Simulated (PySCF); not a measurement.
Saddle-point search, with input and output: CH$_{7}$AsGe

CH$_{7}$AsGe, computed with PBE0-D3(BJ)/def2-SVP saddle search from the GFN2-xTB point and Hessian, gas phase (PySCF 2.14.0).

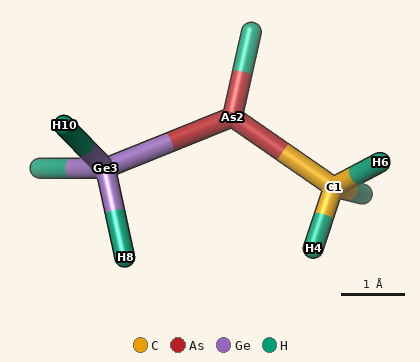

The structure as given in the input (stick view, seen at a tilt; atoms are numbered from 1 in the order of the input). Sticks mark near contacts. Bond lengths as drawn: As–C 1.97 Å, As–Ge 2.26 Å, As–H 1.46 Å, C–H 1.09 Å and Ge–H 1.50 to 1.52 Å.

Input
```
{"job": {"xc": "PBE0", "basis": "def2-SVP", "kind": "refine"}, "charge": 0, "multiplicity": 1}
C     -1.792792     0.060856    -0.434239
As    -0.242662     0.314015     0.749982
Ge     1.855986    -0.204184     0.076696
H     -1.398069    -0.339184    -1.368118
H     -2.509449    -0.650387    -0.024054
H     -2.304777     0.999692    -0.644332
H     -0.640571     0.854927     2.046940
H      1.645332    -0.705541    -1.323888
H      2.552409    -1.285786     0.882674
H      2.834593     0.955592     0.038339
```

The first line tells a small driver script what to run in PySCF; the rest is the geometry in Å.

Machine: 1 CPU thread, shared host.

Run as:
```bash
OMP_NUM_THREADS=1 python <driver script> task.json out
```

Log
```
step      E/eV     max force
  0   -118478.10919   1.4182
  1   -118478.19161   0.3138
  2   -118478.19896   0.0340
  3   -118478.19890   0.0461
  4   -118478.19888   0.0652
  5   -118478.19917   0.0336
  6   -118478.19893   0.0647
  7   -118478.19909   0.0372
  8   -118478.19923   0.0137
```

Trajectory as extended XYZ (Å, eV, eV/Å), 9 frames, from step=0 to step=8
```
10
Properties=species:S:1:pos:R:3:forces:R:3 step=0 energy=-118478.10919
C    -1.7928    0.0609   -0.4342    0.4850   0.0500   0.2970
As   -0.2427    0.3140    0.7500   -1.3330  -0.0150  -0.4840
Ge    1.8560   -0.2042    0.0767    0.7150  -0.0820   0.0260
H    -1.3981   -0.3392   -1.3681    0.1080  -0.1140  -0.2680
H    -2.5094   -0.6504   -0.0241   -0.0710  -0.2460   0.2020
H    -2.3048    0.9997   -0.6443    0.0000   0.3270  -0.0130
H    -0.6406    0.8549    2.0469   -0.0080   0.2040   0.5370
H     1.6453   -0.7055   -1.3239   -0.1810  -0.2180  -0.6380
H     2.5524   -1.2858    0.8827    0.0890  -0.3780   0.3300
H     2.8346    0.9556    0.0383    0.1960   0.4710   0.0100
10
Properties=species:S:1:pos:R:3:forces:R:3 step=1 energy=-118478.19161
C    -1.7973    0.0610   -0.4364   -0.1780  -0.0030  -0.0750
As   -0.2862    0.3141    0.7380    0.1590   0.0780   0.2590
Ge    1.8835   -0.2135    0.0609    0.1170  -0.0510  -0.1010
H    -1.3969   -0.3443   -1.3769    0.0070   0.0100   0.0310
H    -2.5119   -0.6619   -0.0180    0.0310   0.0310  -0.0200
H    -2.3009    1.0143   -0.6507    0.0230  -0.0440   0.0080
H    -0.6132    0.8650    2.0906    0.0230  -0.0820  -0.2090
H     1.6490   -0.7299   -1.3859    0.0570   0.0800   0.2310
H     2.5402   -1.3241    0.9314   -0.0970   0.1670  -0.1290
H     2.8337    1.0193    0.0469   -0.1420  -0.1860   0.0040
10
Properties=species:S:1:pos:R:3:forces:R:3 step=2 energy=-118478.19896
C    -1.8062    0.0643   -0.4363    0.0200   0.0190   0.0010
As   -0.2788    0.3065    0.7340   -0.0050  -0.0130  -0.0280
Ge    1.8892   -0.2144    0.0544   -0.0270   0.0180   0.0100
H    -1.4121   -0.3566   -1.3720   -0.0040   0.0010   0.0110
H    -2.5264   -0.6435   -0.0059    0.0010   0.0010  -0.0010
H    -2.2941    1.0228   -0.6577    0.0020  -0.0150   0.0060
H    -0.6041    0.8409    2.0815   -0.0080   0.0020   0.0000
H     1.6815   -0.7318   -1.3799   -0.0040   0.0030   0.0100
H     2.5335   -1.3057    0.9321    0.0140  -0.0060  -0.0030
H     2.8173    1.0174    0.0499    0.0100  -0.0100  -0.0040
10
Properties=species:S:1:pos:R:3:forces:R:3 step=3 energy=-118478.19890
C    -1.8032    0.0675   -0.4376   -0.0320   0.0090  -0.0320
As   -0.2802    0.3004    0.7360    0.0120   0.0040   0.0310
Ge    1.8891   -0.2092    0.0578    0.0050   0.0000  -0.0200
H    -1.4148   -0.3767   -1.3651   -0.0080   0.0060   0.0180
H    -2.5372   -0.6207    0.0029    0.0200   0.0090  -0.0120
H    -2.2760    1.0300   -0.6759    0.0100  -0.0260   0.0060
H    -0.6187    0.8159    2.0880    0.0060   0.0020  -0.0020
H     1.6723   -0.7288   -1.3739   -0.0020  -0.0020  -0.0030
H     2.5475   -1.2980    0.9284   -0.0070  -0.0050   0.0090
H     2.8212    1.0196    0.0393   -0.0060   0.0050   0.0050
10
Properties=species:S:1:pos:R:3:forces:R:3 step=4 energy=-118478.19888
C    -1.8075    0.0583   -0.4336   -0.0490  -0.0160  -0.0400
As   -0.2781    0.3164    0.7261    0.0280   0.0120   0.0340
Ge    1.8905   -0.2173    0.0605   -0.0190  -0.0180  -0.0260
H    -1.4136   -0.3283   -1.3848   -0.0130   0.0120   0.0330
H    -2.5074   -0.6780   -0.0141    0.0330   0.0320  -0.0190
H    -2.3225    1.0098   -0.6258    0.0220  -0.0350   0.0050
H    -0.6060    0.8844    2.0599    0.0030  -0.0040  -0.0060
H     1.6818   -0.7247   -1.3775   -0.0020   0.0040   0.0070
H     2.5298   -1.3229    0.9248   -0.0030  -0.0020   0.0080
H     2.8330    1.0023    0.0645    0.0010   0.0150   0.0040
10
Properties=species:S:1:pos:R:3:forces:R:3 step=5 energy=-118478.19917
C    -1.7989    0.0601   -0.4352    0.0170   0.0110   0.0150
As   -0.2789    0.3153    0.7406   -0.0050  -0.0120  -0.0310
Ge    1.8841   -0.2149    0.0569   -0.0030   0.0090   0.0110
H    -1.3968   -0.3479   -1.3724    0.0060  -0.0050  -0.0090
H    -2.5111   -0.6598   -0.0132   -0.0130  -0.0120   0.0070
H    -2.2986    1.0129   -0.6507   -0.0080   0.0110  -0.0020
H    -0.6126    0.8657    2.0792    0.0000   0.0030   0.0090
H     1.6603   -0.7225   -1.3783    0.0010   0.0010   0.0040
H     2.5295   -1.3177    0.9203    0.0050   0.0000  -0.0020
H     2.8230    1.0087    0.0527    0.0020  -0.0060  -0.0020
10
Properties=species:S:1:pos:R:3:forces:R:3 step=6 energy=-118478.19893
C    -1.8035    0.0688   -0.4382   -0.0230  -0.0210  -0.0220
As   -0.2806    0.3013    0.7357    0.0080   0.0200   0.0610
Ge    1.8879   -0.2093    0.0581    0.0030  -0.0150  -0.0190
H    -1.4105   -0.3695   -1.3665   -0.0110   0.0090   0.0090
H    -2.5338   -0.6266   -0.0027    0.0180   0.0150  -0.0100
H    -2.2812    1.0291   -0.6727    0.0080  -0.0100   0.0050
H    -0.6134    0.8168    2.0904    0.0010  -0.0060  -0.0270
H     1.6690   -0.7333   -1.3716    0.0020  -0.0040  -0.0070
H     2.5460   -1.2961    0.9321   -0.0080   0.0000   0.0050
H     2.8199    1.0188    0.0353    0.0000   0.0120   0.0040
10
Properties=species:S:1:pos:R:3:forces:R:3 step=7 energy=-118478.19909
C    -1.8027    0.0535   -0.4326   -0.0050  -0.0070  -0.0070
As   -0.2783    0.3229    0.7328    0.0020   0.0150   0.0340
Ge    1.8852   -0.2160    0.0593   -0.0010  -0.0160  -0.0040
H    -1.4006   -0.3458   -1.3742   -0.0070   0.0020   0.0040
H    -2.5052   -0.6766   -0.0096    0.0060   0.0070  -0.0030
H    -2.3143    1.0020   -0.6414    0.0020  -0.0030   0.0010
H    -0.6047    0.9015    2.0632    0.0010  -0.0120  -0.0240
H     1.6670   -0.7027   -1.3839    0.0030   0.0000  -0.0010
H     2.5205   -1.3382    0.9066   -0.0030   0.0070  -0.0010
H     2.8331    0.9996    0.0800    0.0000   0.0050   0.0010
10
Properties=species:S:1:pos:R:3:forces:R:3 step=8 energy=-118478.19923
C    -1.8022    0.0610   -0.4354    0.0000  -0.0030   0.0000
As   -0.2790    0.3135    0.7355    0.0020   0.0040   0.0130
Ge    1.8861   -0.2147    0.0583    0.0000  -0.0030  -0.0020
H    -1.4027   -0.3447   -1.3750    0.0000  -0.0010  -0.0030
H    -2.5131   -0.6608   -0.0129    0.0000   0.0000   0.0010
H    -2.3034    1.0142   -0.6467   -0.0010   0.0040   0.0000
H    -0.6098    0.8639    2.0758    0.0000  -0.0030  -0.0080
H     1.6665   -0.7248   -1.3764    0.0010  -0.0010  -0.0020
H     2.5322   -1.3158    0.9236   -0.0010   0.0010   0.0010
H     2.8254    1.0082    0.0531    0.0010   0.0030   0.0010
```

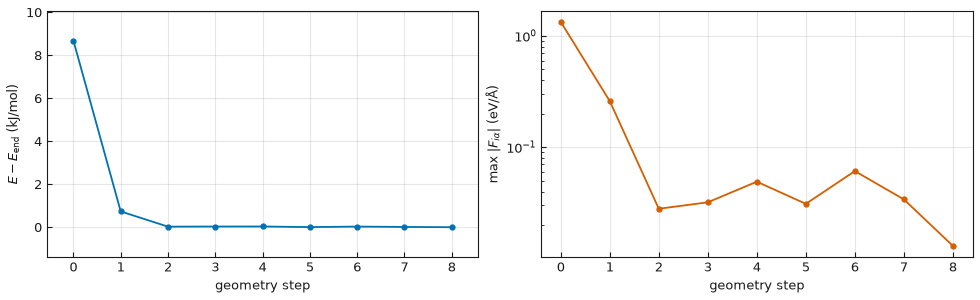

Progress of the saddle-point search, step by step (steps are counted from 0).

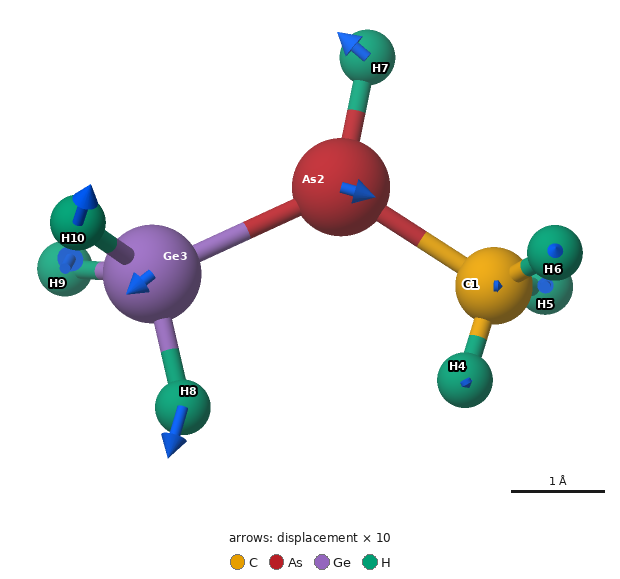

The starting structure with the displacements as blue arrows, magnified 10 times (ball-and-stick view, seen at a tilt). The two geometries are laid on each other by the best rigid fit. After 8 geometry steps the energy has fallen by 8.69 kJ/mol. Largest force component: 1.3 eV/Å at the start, 0.013 eV/Å at the end. The atom that moves furthest after the best rigid fit is H8 (0.060 Å). Largest moves by element: H 0.060 Å, As 0.039 Å, Ge 0.037 Å, C 0.009 Å. Among the contacts that change: As2–Ge3 2.264 → 2.329 Å, Ge3–H8 1.502 → 1.538 Å, C1–As2 1.967 → 1.938 Å, As2–H7 1.460 → 1.486 Å. Among the angles that change: Ge3–As2–H7 127.0° → 123.6°, C1–As2–H7 111.6° → 114.7°, H9–Ge3–H10 105.2° → 108.2°. (Atoms are counted from 1 in the order of the input.)

Summary

- outcome: converged
- total energy: −4353.993550 hartree
- wall time: 64 s
- peak memory: 0.54 GiB

Hardware used: one thread of Arm Neoverse V1. The machine was shared with other jobs.
